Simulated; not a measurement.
TaNH3Cl5: several calculations on one system

### Relaxation

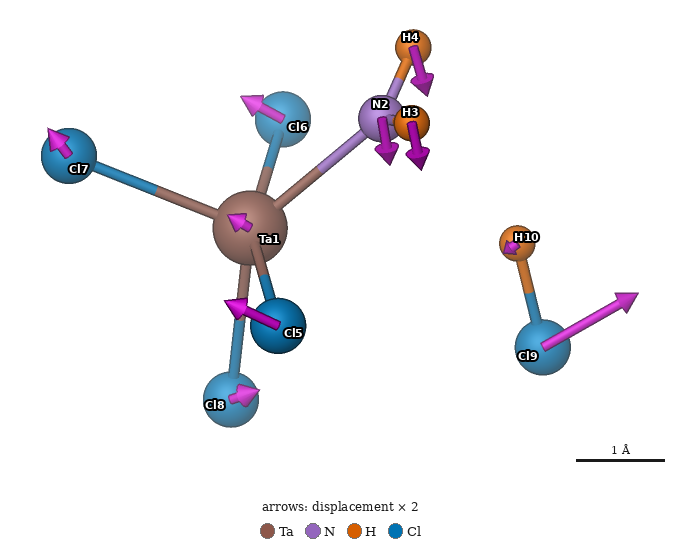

A relaxation of TaNH₃Cl₅. The starting structure is drawn; purple arrows show the displacements, magnified 2 times. The two geometries are superimposed by the best rigid fit.

The picture is a ball-and-stick view, seen at a tilt.

The run was meant to prepare an end point of a later path (reaction) calculation, from a guessed geometry; whether the relaxed structure still is that end point isn't judged here.

All numbers below come from an electronic-structure code, RKS PBE/def2-SVP.

Input
```yaml
crystal:
  periodic: [false, false, false]
  atoms:
    - { symbol: Ta, position_ang: [-0.006711, 0.101914, 0.055911] }
    - { symbol: "N", position_ang: [2.091713, 0.265186, 0.160685] }
    - { symbol: H, position_ang: [2.592524, 0.534696, 1.014118] }
    - { symbol: H, position_ang: [2.69955, 0.229306, -0.664723] }
    - { symbol: Cl, position_ang: [0.152553, 0.345053, 2.37548] }
    - { symbol: Cl, position_ang: [0.46108, -0.467981, -2.167406] }
    - { symbol: Cl, position_ang: [-0.9731, 2.131977, -0.363457] }
    - { symbol: Cl, position_ang: [-1.66245, -1.515998, 0.20388] }
    - { symbol: Cl, position_ang: [1.593096, -3.087177, 0.913817] }
    - { symbol: H, position_ang: [2.220545, -1.937376, 0.611194] }
basis:
  gaussian: { orbitals: def2-SVP }
hamiltonian:
  xc: pbe
relax:
  f_tol: 0.03
  max_steps: 50
output:
  orbitals: {}
```

Launched with:
```bash
dft run input.yaml --threads 4 --pin off --max-ram 5120MiB --backend cpu --events-out ev --progress --plain --runs-dir out
```

Atoms of which element are displaced furthest, and by how much?

Answer. Chlorine: up to 0.64 Å, against 0.32 Å for hydrogen.

What did the optimiser do to the structure, and how much energy did it gain?

Answer. Cl9 moves most after the best rigid fit: 0.64 Å. By element the largest moves are Cl 0.64 Å, H 0.32 Å, N 0.31 Å, Ta 0.16 Å. Near-neighbour distances that change, for instance: Ta1–N2 2.107 → 2.005 Å, Ta1–H10 3.070 → 3.133 Å, Cl9–H10 1.344 → 1.318 Å, Ta1–Cl7 2.287 → 2.309 Å. Bond angles that change, for instance: N2–Ta1–Cl8 139.6° → 120.2°, N2–Ta1–Cl7 111.2° → 121.3°, Cl7–Ta1–Cl8 109.2° → 118.5°. Over 8 geometry steps the energy falls by 18.7 kJ/mol. Largest force component: 1.6 eV/Å at the start, 0.0033 eV/Å at the end. Cost: 22 s on 4 threads of Arm Neoverse V2, on a shared host, peak memory 0.26 GiB.

Limits of the set-up: the start holds two separate molecules, 2.3 Å apart at their closest, whose relative position is a soft coordinate and is computed without a dispersion correction.

### Relaxation

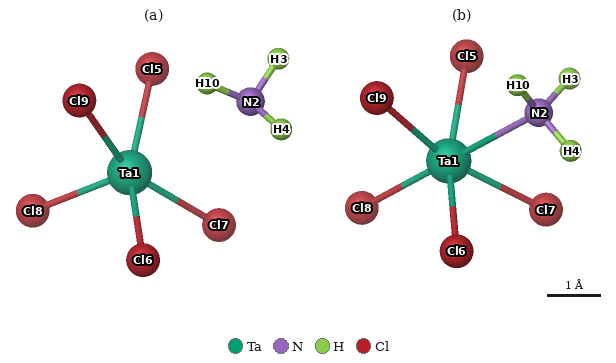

The structure of TaNH₃Cl₅ before (left) and after (right) a relaxation, at one scale.

The picture is a ball-and-stick view, seen from a free direction.

The run was meant to prepare an end point of a later path (reaction) calculation, from a guessed geometry; whether the relaxed structure still is that end point isn't judged here.

Level of theory: RKS PBE/def2-SVP.

Input file:
```yaml
crystal:
  periodic: [false, false, false]
  atoms:
    - { symbol: Ta, position_ang: [-0.469113, -0.531281, 0.203454] }
    - { symbol: "N", position_ang: [2.807906, 0.104658, 0.200873] }
    - { symbol: H, position_ang: [3.252353, 0.51007, 1.034142] }
    - { symbol: H, position_ang: [3.3402, 0.402035, -0.626483] }
    - { symbol: Cl, position_ang: [-0.126194, -0.076259, 2.470342] }
    - { symbol: Cl, position_ang: [0.028153, -0.707781, -2.074276] }
    - { symbol: Cl, position_ang: [-0.854073, 1.737818, -0.126535] }
    - { symbol: Cl, position_ang: [-2.579959, -1.372213, 0.257287] }
    - { symbol: Cl, position_ang: [0.883903, -2.534278, 0.526243] }
    - { symbol: H, position_ang: [2.885624, -0.933171, 0.274453] }
basis:
  gaussian: { orbitals: def2-SVP }
hamiltonian:
  xc: pbe
relax:
  f_tol: 0.03
  max_steps: 50
```

Launched with:
```bash
dft run input.yaml --threads 4 --pin off --max-ram 5120MiB --backend cpu --events-out ev --progress --plain --runs-dir out
```

What changed between the two?

Answer. The largest move after the best rigid fit is that of H4, 0.79 Å. Largest moves by element: H 0.79 Å, Cl 0.63 Å, N 0.54 Å, Ta 0.45 Å. Among the contacts that change: Ta1–H4 4.009 → 2.918 Å, Ta1–H3 3.953 → 2.912 Å, Ta1–N2 3.338 → 2.374 Å, Ta1–H10 3.379 → 2.899 Å. New bonds form, among them: Ta1–N2 (3.34 → 2.37 Å). Bond angles that change, for instance: Cl7–Ta1–Cl9 155.8° → 163.5°, Cl5–Ta1–Cl6 158.2° → 163.3°, Cl7–Ta1–Cl8 102.2° → 98.4°. Over 7 geometry steps the energy falls by 88.3 kJ/mol. Largest force component: 1 eV/Å at the start, 0.0074 eV/Å at the end.

Limits of the set-up: the start holds two separate molecules, 2.6 Å apart at their closest, whose relative position is a soft coordinate and is computed without a dispersion correction.

### Path

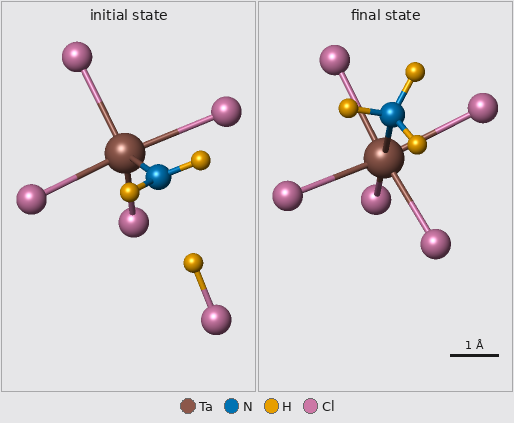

The two relaxed end points of a path for TaNH₃Cl₅. Style: ball-and-stick. Shown from a free direction.

These are results of RKS PBE/def2-SVP, not measurements.

Run with 7 movable images; climbing image; force threshold 0.03 eV/Å; iteration limit 60.

Start:
```xyz
10

Ta   -0.0525    0.2542    0.0264
N     1.9287    0.0108    0.2203
H     2.4350    0.2728    1.0742
H     2.5582   -0.0495   -0.5885
Cl    0.0282    0.6817    2.3306
Cl    0.3665   -0.2020   -2.2354
Cl   -0.9663    2.3223   -0.4416
Cl   -1.4708   -1.5460    0.2698
Cl    2.2240   -3.2162    0.8716
H     2.1178   -1.9284    0.6120
```

End:
```xyz
10

Ta   -0.0177   -0.5916    0.1965
N     2.2726    0.0329    0.2357
H     2.4699    0.6892    1.0048
H     2.5630    0.4788   -0.6461
Cl    0.1457   -0.0403    2.4883
Cl    0.4846   -0.9702   -2.0799
Cl   -0.2681    1.7044   -0.2887
Cl   -2.2389   -1.1902    0.1547
Cl    0.8894   -2.7171    0.6976
H     2.8683   -0.7964    0.3766
```

Predict the minimum-energy path and its barrier.

The highest point, image 3, lies 0.08 eV above the start and 1.52 eV above the end; the end is at −1.44 eV relative to the start. Breaking: Cl9–H10 (1.32 → 1.36 at the top → 2.78 Å). Forming: N2–H10 (1.99 → 1.76 at the top → 1.03 Å), Ta1–Cl9 (4.24 → 3.26 at the top → 2.36 Å). The band converged in 17 iterations, with a climbing image at the top. At the top, the vibrational analysis gives one imaginary mode (67i cm⁻¹), as a transition state must have.

Energies of the converged images:

```json
{"image": "0", "path (Å)": "0.00", "E (eV)": "0.000"}
{"image": "1", "path (Å)": "0.42", "E (eV)": "0.018"}
{"image": "2", "path (Å)": "0.84", "E (eV)": "0.058"}
{"image": "3", "path (Å)": "1.27", "E (eV)": "0.085"}
{"image": "4", "path (Å)": "1.70", "E (eV)": "-0.124"}
{"image": "5", "path (Å)": "2.14", "E (eV)": "-0.830"}
{"image": "6", "path (Å)": "2.58", "E (eV)": "-1.245"}
{"image": "7", "path (Å)": "3.02", "E (eV)": "-1.394"}
{"image": "8", "path (Å)": "3.46", "E (eV)": "-1.439"}
```

The geometry at the top of the path:

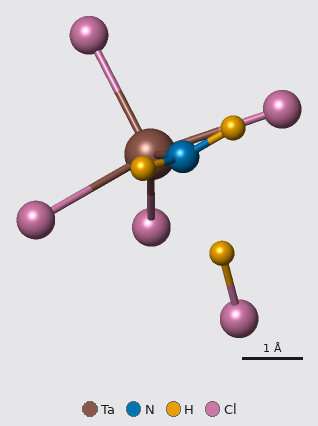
